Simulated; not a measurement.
Geometry relaxation, with input and output: Na

System: Na (P6/mmm, 3 atoms in the cell).
Method: DFT PBE, scalar-relativistic, plane waves, PAW, no spin polarisation.

The structure was made by a generator, so it may or may not be a known phase. Figures and captions count atoms from 1; the log counts them from 0 in places.

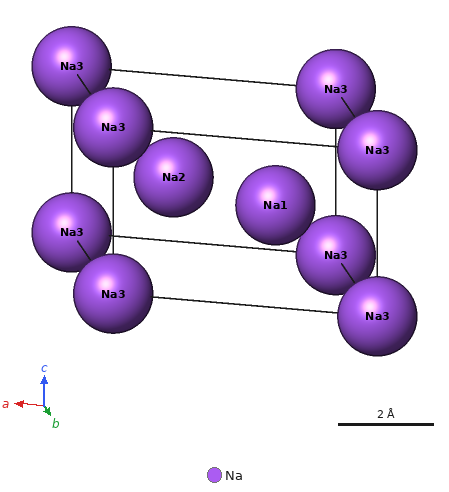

**Figure 1.** The input geometry (spheres-only view of the cell of the calculation, seen at an oblique angle; atoms are numbered from 1 in the order of the input). An atom can appear more than once, as a periodic image.

## The input
```yaml
crystal:
  lattice:
    - [5.9892210341, 0.0, 0.0]
    - [-2.9946105171, 5.1868175644, 0.0]
    - [0.0, 0.0, 3.5890592418]
  atoms:
    - { symbol: Na, position: [0.3333333333, 0.6666666667, 0.5] }
    - { symbol: Na, position: [0.6666666667, 0.3333333333, 0.5] }
    - { symbol: Na, position: [0.0, 0.0, 0.0] }
basis:
  ecutwfc: 420
kpoints:
  mp_grid: { grid: [12, 12, 14] }
hamiltonian:
  xc: pbe
scf:
  occupations: { method: fermi_dirac, width: 0.15 }
output:
  forces: true
  stress: true
  eigenvalues: true
relax:
  adjacent_minimum: "off"
  f_tol: 0.001
  max_steps: 60
  cell: { stress_tol: 0.01 }
```

Run as:
```bash
dft run input.yaml --threads 1 --pin off --max-ram 2560MiB --backend cpu --events-out ev --progress --plain --runs-dir out
```

## Log
```
band count auto-derived: 19 (N_el = 27.0; filled up to band 14; 18 by the electrons, moments and atoms)
Engine: dft, aarch64-unknown-linux-gnu
Pseudopotentials: kind: paw
Pseudopotential: Na, paw, valence charge 9, recommended cutoff 420 eV (normal), Na.paw
Functional definition: PBE
  parameter kappa = 0.804
  parameter beta = 0.06672455060314922
  exchange = pbe_x(kappa = kappa, mu = beta*pi^2/3)
  correlation = pbe_c(beta = beta)
Crystal: 3 atoms, lattice volume = 111.494 Å³
Basis set: ecut = 420 eV, 2153 PW (Γ), exchange–correlation on 90×90×48 points (8 copies of the dense FFT grid, shifted against one another)
Bands: 19, of which v1, the nominal top of the filled ones, is band 14 counted from 1 (13 counted from 0)
Symmetry: 24 space group operations
Space group: P6/mmm (ITA 191), of the structure as read, at distance tolerance 4.8e-5 Å
k-points: 152 of 2016
Non-local potential: Na, projectors of the file, l = 0: 3, l = 1: 2, l = 2: 1
PAW form: soft (Blöchl's): semilocal exchange-correlation on the pseudo side does not see the compensation charge
PAW one-centre angular grid: Na, 110 points (default); XC on 64 Gauss nodes
Initial density: superposition of atomic densities (neutral atoms: chi_scale 0, normalization atom), corrected by the library's trained network
Initial wavefunctions: pseudopotential atomic-orbital guess
Functional: x = pbe(κ = 0.804, μ = 0.2195149727645171), c = pbe(β = 0.06672455060314922)
SCF iter   1: F=—  HF=-4459.271812 eV  |F-HF|=—  |Δ(HF+E_count)|=         —  Δρ=5.21e-4  dr2=1.46e-4  ethr=1.77e-3  ⟨swp⟩=4.1  Hψ=11960  notcnv=0
preconditioner: auto → Kerker (q_TF=auto, 2.154 Å⁻¹)  [metal: Δε(μ)=0.019 eV  Ē_g=4.454 eV  σ=0.150 eV  W_gap=0.03  n_scr=26 (ndim 8)  ℏωp=6.1 eV  f_vac=0.000  D(μ)=1.42/eV (n_scr^D=6)]
SCF iter   2: F=—  HF=-4459.270785 eV  |F-HF|=—  |Δ(HF+E_count)|=   1.03e-3  Δρ=1.96e-4  dr2=3.56e-5  ethr=5.41e-7  ⟨swp⟩=2.3  Hψ=6269  notcnv=0
SCF iter   3: F=—  HF=-4459.270900 eV  |F-HF|=—  |Δ(HF+E_count)|=   1.15e-4  Δρ=9.91e-5  dr2=1.55e-5  ethr=1.32e-7  ⟨swp⟩=2.5  Hψ=4682  notcnv=0
SCF iter   4: F=—  HF=-4459.270918 eV  |F-HF|=—  |Δ(HF+E_count)|=   1.84e-5  Δρ=4.58e-5  dr2=3.70e-6  ethr=5.76e-8  ⟨swp⟩=2.9  Hψ=4537  notcnv=0
SCF iter   5: F=—  HF=-4459.270920 eV  |F-HF|=—  |Δ(HF+E_count)|=   1.96e-6  Δρ=7.82e-6  dr2=1.45e-7  ethr=1.37e-8  ⟨swp⟩=1.9  Hψ=3127  notcnv=0
SCF iter   6: F=-4459.270920 eV  HF=-4459.270920 eV  |F-HF|=7.58e-9  |Δ(HF+E_count)|=   6.30e-9  Δρ=3.06e-6  dr2=1.34e-8  ethr=3.70e-10  ⟨swp⟩=4.1  Hψ=8354  notcnv=0
SCF 1 converged in 6 iterations: F = -4459.270920 eV  dr2 = 1.34e-8
  greatest PAW one-centre occupation: 0.999 electrons in one spin orbital (limit 2), on the Na atom at site 1 (counted from 0), in its partial waves of l = 0
relax step   1: F+E_penalty+E_count = -4459.27091986 eV  Δ(F+E_penalty+E_count) = +0.000e0 eV  max|allowed force component| = 6.264e-19 eV/Å  Δτ_max = 0.0000 Å  P = +0.051 GPa  Ω = 111.494 Å³  (6 SCF iters, dr2 threshold 1.00e-7 eV, accepted)
Crystal: 3 atoms, lattice volume = 111.650 Å³
Initial density: handed on by an earlier stage of this run
Initial wavefunctions: those handed on with the density
iter 1 solved again at ethr=7.13e-10 eV; its pass at ethr=3.10e-3 eV (dr2=1.92e-7 eV) is discarded
SCF iter   1: F=—  HF=-4459.270894 eV  |F-HF|=—  |Δ(HF+E_count)|=         —  Δρ=6.03e-6  dr2=9.05e-8  ethr=7.13e-10  ⟨swp⟩=3.4  Hψ=17418  notcnv=0
preconditioner: auto → Kerker (q_TF=auto, 2.153 Å⁻¹)  [metal: Δε(μ)=0.020 eV  Ē_g=4.449 eV  σ=0.150 eV  W_gap=0.03  n_scr=26 (ndim 8)  ℏωp=6.1 eV  f_vac=0.000  D(μ)=1.43/eV (n_scr^D=6)]
SCF iter   2: F=—  HF=-4459.270963 eV  |F-HF|=—  |Δ(HF+E_count)|=   6.87e-5  Δρ=4.32e-6  dr2=5.13e-8  ethr=3.35e-10  ⟨swp⟩=2.0  Hψ=3286  notcnv=0
SCF iter   3: F=-4459.270963 eV  HF=-4459.270963 eV  |F-HF|=2.99e-10  |Δ(HF+E_count)|=   1.38e-8  Δρ=1.12e-6  dr2=1.60e-9  ethr=2.77e-11  ⟨swp⟩=2.7  Hψ=9519  notcnv=0
SCF 2 converged in 3 iterations: F = -4459.270963 eV  dr2 = 1.60e-9
relax step   2: F+E_penalty+E_count = -4459.27096302 eV  Δ(F+E_penalty+E_count) = -4.316e-5 eV  max|allowed force component| = 2.078e-19 eV/Å  Δτ_max = 0.0000 Å  P = +0.040 GPa  Ω = 111.650 Å³  energy of the carried Pulay correction = -1.631e-6 eV  (3 SCF iters, dr2 threshold 7.48e-9 eV, accepted)
Crystal: 3 atoms, lattice volume = 112.243 Å³
Basis set: ecut = 420 eV, 2179 PW (Γ), exchange–correlation on 90×90×48 points (8 copies of the dense FFT grid, shifted against one another)
iter 1 solved again at ethr=1.15e-8 eV; its pass at ethr=3.10e-3 eV (dr2=3.11e-6 eV) is discarded
SCF iter   1: F=—  HF=-4459.270961 eV  |F-HF|=—  |Δ(HF+E_count)|=         —  Δρ=2.07e-5  dr2=9.48e-7  ethr=1.15e-8  ⟨swp⟩=3.5  Hψ=17298  notcnv=0
preconditioner: auto → Kerker (q_TF=auto, 2.152 Å⁻¹)  [metal: Δε(μ)=0.024 eV  Ē_g=4.435 eV  σ=0.150 eV  W_gap=0.04  n_scr=26 (ndim 8)  ℏωp=6.1 eV  f_vac=0.000  D(μ)=1.43/eV (n_scr^D=6)]
SCF iter   2: F=—  HF=-4459.271033 eV  |F-HF|=—  |Δ(HF+E_count)|=   7.22e-5  Δρ=1.40e-5  dr2=4.68e-7  ethr=3.51e-9  ⟨swp⟩=1.0  Hψ=2958  notcnv=0
SCF iter   3: F=—  HF=-4459.271033 eV  |F-HF|=—  |Δ(HF+E_count)|=   1.12e-7  Δρ=4.77e-6  dr2=4.31e-8  ethr=1.73e-9  ⟨swp⟩=1.0  Hψ=2888  notcnv=0
SCF iter   4: F=-4459.271033 eV  HF=-4459.271033 eV  |F-HF|=9.04e-10  |Δ(HF+E_count)|=   1.48e-8  Δρ=1.22e-6  dr2=2.86e-9  ethr=1.74e-11  ⟨swp⟩=3.0  Hψ=11733  notcnv=0
SCF 3 converged in 4 iterations: F = -4459.271033 eV  dr2 = 2.86e-9
relax step   3: F+E_penalty+E_count = -4459.27103258 eV  Δ(F+E_penalty+E_count) = -6.956e-5 eV  max|allowed force component| = 2.891e-19 eV/Å  Δτ_max = 0.0000 Å  P = +0.000 GPa  Ω = 112.243 Å³  energy of the carried Pulay correction = -7.817e-6 eV  (4 SCF iters, dr2 threshold 4.70e-9 eV, accepted)
Basis set: ecut = 420 eV, 2179 PW (Γ), exchange–correlation on 90×90×50 points (8 copies of the dense FFT grid, shifted against one another)
Initial wavefunctions: pseudopotential atomic-orbital guess (no wavefunctions were taken with the density)
iter 1 solved again at ethr=8.74e-8 eV; its pass at ethr=3.10e-3 eV (dr2=2.36e-5 eV) is discarded
SCF iter   1: F=—  HF=-4459.270823 eV  |F-HF|=—  |Δ(HF+E_count)|=         —  Δρ=1.34e-4  dr2=4.26e-7  ethr=8.74e-8  ⟨swp⟩=3.0  Hψ=19045  notcnv=0
SCF iter   2: F=—  HF=-4459.270987 eV  |F-HF|=—  |Δ(HF+E_count)|=   1.64e-4  Δρ=6.79e-5  dr2=1.08e-7  ethr=1.58e-9  ⟨swp⟩=2.3  Hψ=4376  notcnv=0
SCF iter   3: F=—  HF=-4459.271040 eV  |F-HF|=—  |Δ(HF+E_count)|=   5.37e-5  Δρ=1.44e-6  dr2=1.01e-9  ethr=4.01e-10  ⟨swp⟩=2.1  Hψ=4637  notcnv=0
SCF iter   4: F=—  HF=-4459.271040 eV  |F-HF|=—  |Δ(HF+E_count)|=   4.42e-9  Δρ=3.70e-7  dr2=2.76e-10  ethr=3.73e-12  ⟨swp⟩=2.0  Hψ=4708  notcnv=0
SCF iter   5: F=—  HF=-4459.271040 eV  |F-HF|=—  |Δ(HF+E_count)|=  2.18e-11  Δρ=1.81e-7  dr2=5.74e-11  ethr=1.02e-12  ⟨swp⟩=3.0  Hψ=5105  notcnv=0
SCF iter   6: F=-4459.271040 eV  HF=-4459.271040 eV  |F-HF|=9.09e-13  |Δ(HF+E_count)|=  1.00e-11  Δρ=2.84e-8  dr2=5.84e-13  ethr=1.00e-12  ⟨swp⟩=3.9  Hψ=10885  notcnv=0
SCF 4 converged in 6 iterations: F = -4459.271040 eV  dr2 = 5.84e-13
relax step   4: F+E_penalty+E_count = -4459.27104041 eV  Δ(F+E_penalty+E_count) = -7.829e-6 eV  max|allowed force component| = 2.650e-19 eV/Å  Δτ_max = 0.0000 Å  P = -0.000 GPa  Ω = 112.243 Å³  stress off target by 8.26e-4 GPa  SCF on the basis re-selected at this cell (its energy is not comparable with the rows above)  (6 SCF iters)
```

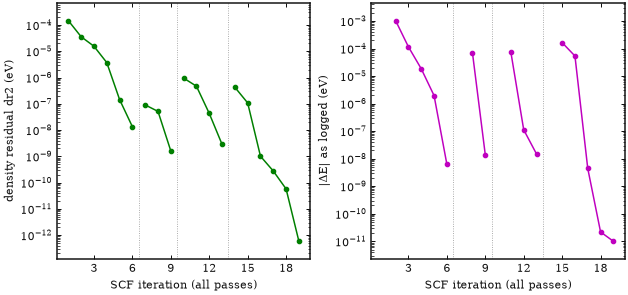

**Figure 2.** Convergence of the self-consistent field: density residual dr2 and size of the energy change against the SCF iteration. The dotted lines part the SCF passes of the relaxation: geometry steps, rejected trials and re-solves on a re-selected basis. The passes take 6, 3, 4 and 6 iterations.

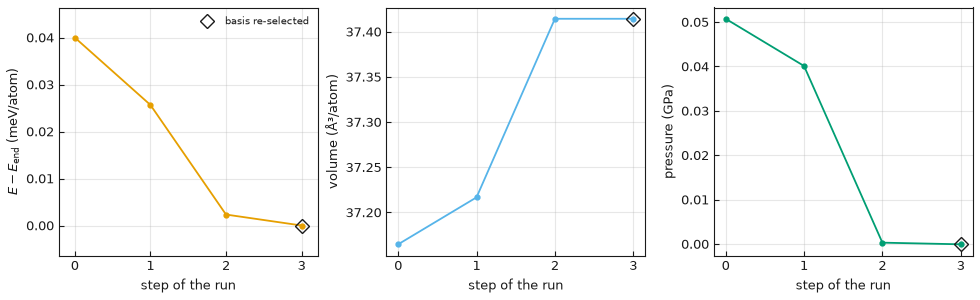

**Figure 3.** Progress of the relaxation, step by step (the first geometry is step 0 here and step 1 in the log). No atom moves by more than 0.005 Å relative to the cell. The volume changes by +0.7 %, with a = b 5.989 → 6.004 Å (+0.2 %), c 3.589 → 3.596 Å (+0.2 %). Among the contacts that change: Na1–Na2 3.458 → 3.466 Å, Na1–Na1 3.589 → 3.596 Å. The space group stays P6/mmm (No. 191). After 2 geometry steps the energy has fallen by next to nothing (0.0 meV per atom). All forces vanish by symmetry, so only the cell relaxes. Pressure: 0.05 GPa at the start and 0.00 GPa at the end. A last SCF at the same geometry on a re-selected plane-wave basis shifts the energy by next to nothing (0.0 meV per atom). (Atoms are counted from 1 in the order of the input.)

```
basis re-selected at this cell: Δ(F+E_penalty+E_count) = -7.829e-6 eV, ΔP = -0.000 GPa vs the last step (what re-selecting the basis moved, of the pressure what is left beyond the Pulay correction that the steps carried, after the strain that the cell walked since its last selection, with what the two solves' SCF thresholds leave and, on support functions, any second-order correction that the steps lacked; it is no measure of the basis error at this ecutwfc). The dense FFT grid was sized anew with the basis: this SCF ran on 45×45×25 points, the steps before it on 45×45×24, so part of this shift can come from that change (see relax.cell in the input reference). This SCF's stress stands 8.26e-4 GPa from its target on what of the cell is left free (relax.cell.stress_tol is 1.00e-2 GPa) and its largest allowed force component is 2.65e-19 eV/Å (relax.f_tol is 1.00e-3 eV/Å): within both
SCF converged after 6 iterations
Free energy (F): -4459.271040 eV
Harris-Foulkes:  -4459.271040 eV  (|F-HF|=9.09e-13)
Internal energy: -4459.164980 eV  (E = F + TS)
E sigma→0 (E₀):  -4459.218010 eV
Entropy (-TS):   -0.106060 eV (-35.353 meV/atom)
Fermi energy:    1.699868 eV
--- Per-component energies (eV) ---
  E_band       = -724.774423
  E_kinetic    = 360.491300
  E_local      = -4340.833804  (includes V_loc(G=0)·N_el)
  E_nonlocal   = 345.316114
  E_hartree    = 1588.896567
  E_xc         = -115.017813
  E_vxc        = -147.780982  (∫ρ·V_xc dr)
  E_paw        = -789.490908  (= ΣΔE_a)
  E_vpaw       = -119.760063  (= ΣTr[D̂ρ^β])
  E_aug_tail   = -0.000104  (compensation charges beyond the density's cutoff)
  E_ewald      = -1508.526332
  E_smearing   = -0.106060  (= −TS)
  E_closure    = 0.000000  (closes the sum)
  Σ components = -4459.271040   (vs F -4459.271040, Δ=0.00e0)
--- Forces (eV/Å), atoms counted from 1 ---
  atom   1  Na     0.00000000    -0.00000000     0.00000000
  atom   2  Na    -0.00000000     0.00000000    -0.00000000
  atom   3  Na     0.00000000     0.00000000     0.00000000
  max |Σ_I F_I| component: 7.23e-20 eV/Å
--- Stress (GPa, compression-positive) ---
        0.000323      -0.000000       0.000000
       -0.000000       0.000323      -0.000000
        0.000000      -0.000000      -0.000826
  P = ⅓ Tr σ = -0.0001 GPa (-0.001 kbar)
--- Band table (eV; the first three rows and the last of 152) ---
  k-point 0: bands = ["-51.3457", "-51.3430", "-51.2522", "-23.2807", "-23.2807", "-23.2549", "-23.2549", "-23.2524", "-23.2470", "-23.1701", "-23.1701", "-23.1635", "-1.5542", "3.6697", "3.6697", "3.6810", "3.6810", "4.5929", "4.6598"]
  k-point 1: bands = ["-51.3456", "-51.3430", "-51.2521", "-23.2805", "-23.2805", "-23.2547", "-23.2547", "-23.2537", "-23.2483", "-23.1700", "-23.1700", "-23.1649", "-1.4929", "3.7246", "3.7246", "3.7357", "3.7357", "4.6387", "4.7190"]
  k-point 2: bands = ["-51.3455", "-51.3428", "-51.2520", "-23.2801", "-23.2801", "-23.2576", "-23.2543", "-23.2543", "-23.2519", "-23.1697", "-23.1697", "-23.1688", "-1.3096", "3.8894", "3.8894", "3.8998", "3.8998", "4.7508", "4.8946"]
  k-point 151: bands = ["-51.3433", "-51.3433", "-51.2511", "-23.2813", "-23.2770", "-23.2770", "-23.2646", "-23.2646", "-23.2486", "-23.1905", "-23.1678", "-23.1678", "2.8571", "3.0132", "3.0132", "3.3514", "3.3514", "3.5284", "8.0634"]
--- Relaxed structure (3 steps of the walk, 3 accepted, 1 SCFs on fresh bases) ---
  F+E_penalty+E_count = -4459.27104041 eV   max|allowed force component| = 2.650e-19 eV/Å   (the final SCF, on the basis selected at the relaxed cell)
  cell:  # Å, volume = 112.2430 Å³
    - [6.003836401376143, 2.8938027786130473e-11, -1.2382375117316833e-33]
    - [-3.0019182007131326, 5.199474843743016, -1.5601633050090493e-33]
    - [-7.420176613423159e-34, -1.5079713762763196e-33, 3.595595679414148]
  atoms:
    - { symbol: Na, position: [0.33333333333333337, 0.6666666666666667, 0.5] }
    - { symbol: Na, position: [0.6666666666666666, 0.33333333333333337, 0.5] }
    - { symbol: Na, position: [9.749759673847179e-37, 3.867838034536326e-37, 1.4119819193446188e-36] }
```

## Trajectory as extended XYZ (Å, eV, eV/Å), 4 frames, from step=1 to step=4
```
3
Lattice="5.9892 0.0000 0.0000 -2.9946 5.1868 0.0000 0.0000 0.0000 3.5891" Properties=species:S:1:pos:R:3:forces:R:3 step=1 energy=-4459.27092 pressure_GPa=0.05
Na    0.0000    3.4579    1.7945    0.0000   0.0000   0.0000
Na    2.9946    1.7289    1.7945    0.0000   0.0000   0.0000
Na    0.0000    0.0000    0.0000    0.0000   0.0000   0.0000
3
Lattice="5.9923 0.0000 0.0000 -2.9961 5.1894 0.0000 0.0000 0.0000 3.5904" Properties=species:S:1:pos:R:3:forces:R:3 step=2 energy=-4459.27096 pressure_GPa=0.04
Na    0.0000    3.4596    1.7952    0.0000   0.0000   0.0000
Na    2.9961    1.7298    1.7952    0.0000   0.0000   0.0000
Na    0.0000    0.0000    0.0000    0.0000   0.0000   0.0000
3
Lattice="6.0038 0.0000 0.0000 -3.0019 5.1995 0.0000 0.0000 0.0000 3.5956" Properties=species:S:1:pos:R:3:forces:R:3 step=3 energy=-4459.27103 pressure_GPa=0.00
Na    0.0000    3.4663    1.7978    0.0000   0.0000   0.0000
Na    3.0019    1.7332    1.7978    0.0000   0.0000   0.0000
Na    0.0000    0.0000    0.0000    0.0000   0.0000   0.0000
3
Lattice="6.0038 0.0000 0.0000 -3.0019 5.1995 0.0000 0.0000 0.0000 3.5956" Properties=species:S:1:pos:R:3:forces:R:3 step=4 energy=-4459.27104 pressure_GPa=-0.00
Na    0.0000    3.4663    1.7978    0.0000   0.0000   0.0000
Na    3.0019    1.7332    1.7978    0.0000   0.0000   0.0000
Na    0.0000    0.0000    0.0000    0.0000   0.0000   0.0000
```

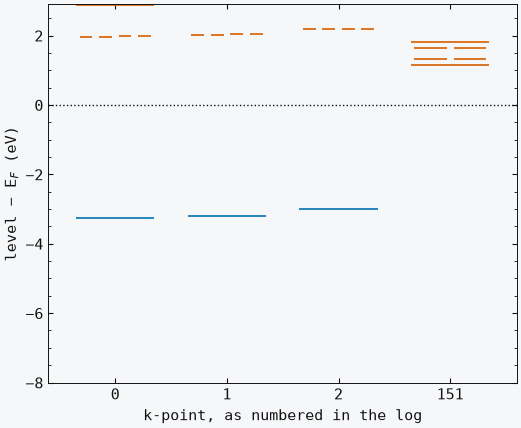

**Figure 4.** Kohn–Sham levels near the Fermi level (dotted) at the few k-points that the log prints; levels within 0.02 eV of each other stand side by side. The system is metallic on the full mesh.

## Results in brief

- outcome: converged
- space group (tolerance 0.01 Å): P6/mmm (191)
- electrons treated: 27
- free energy: −4459.2710 eV
- Fermi energy: 1.700 eV
- gap on the k-point mesh: none (metallic)
- pressure: 0.00 GPa
- final volume: 112.24 Å³
- largest force (length of the vector) at the end: under 0.001 eV/Å
- final cell: a = 6.004 Å, b = 6.004 Å, c = 3.596 Å, α = 90.00°, β = 90.00°, γ = 120.00°
- hardware: 1 thread of Arm Neoverse N1, 60 GiB of memory available, shared host
- wall time: 99 s
- peak memory: 0.53 GiB
